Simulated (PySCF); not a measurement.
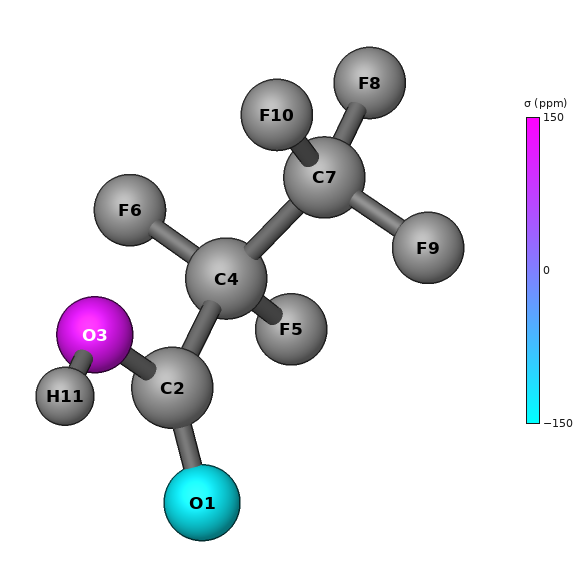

Atoms are coloured by their isotropic NMR shieldings (O only, the others grey). Geometry: a frame of a GFN2-xTB molecular-dynamics simulation, not a minimum. Method: GIAO PBE0/pcSseg-1 NMR shielding, non-relativistic, gas phase (PySCF 2.14.0).

List the isotropic NMR shieldings of the O atoms.

```json
{"atom": "O1", "σ (ppm)": "−134.0"}
{"atom": "O3", "σ (ppm)": "122.8"}
```

Time and hardware: the PBE0/pcSseg-1 NMR shielding run behind this (11 atoms in its input) took 53 s (wall time) on one thread (processor not recorded).
